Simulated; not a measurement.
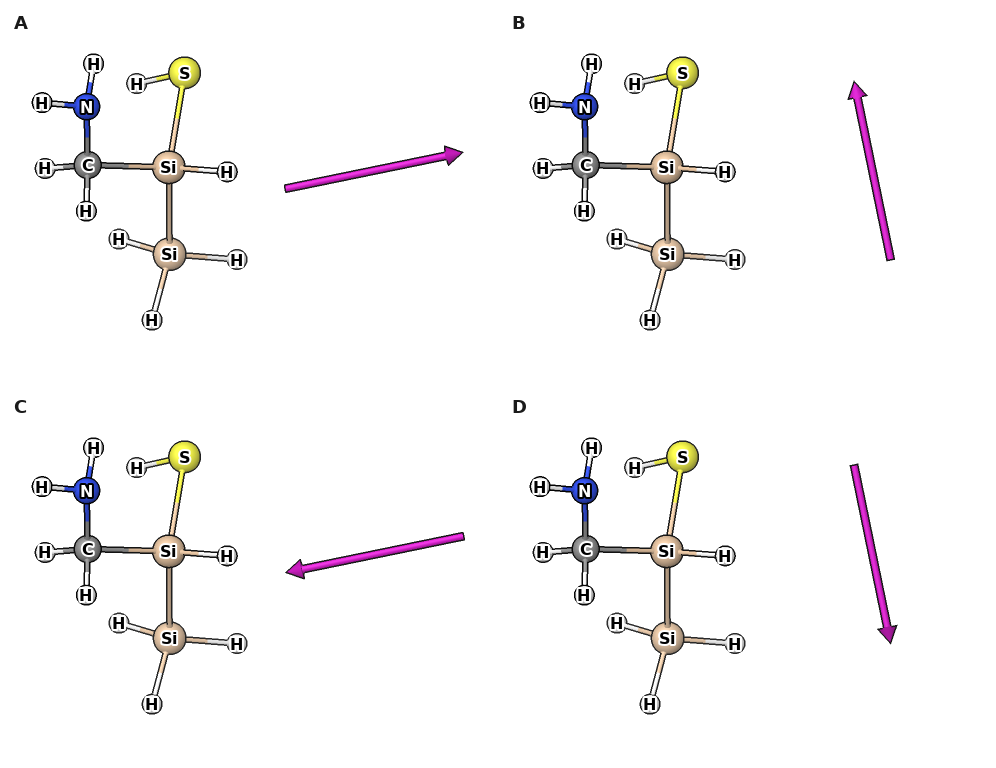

The same molecule four times, each with an arrow. Computed geometry: PBE0-D4/def2-TZVP optimisation. No frequency run is at hand to confirm it as a minimum. Properties computed with RKS PBE-D4/def2-TZVPP.

Which arrow points along the dipole moment, from the negative to the positive end?

C. The dipole moment is 2.05 D.

The PBE-D4/def2-TZVPP single point behind this (14 atoms in its input) took 3.2 s (wall time) on one NVIDIA H100 GPU, with 2 threads of AMD EPYC 7R13. The host and GPU were shared, and the program was a development build.
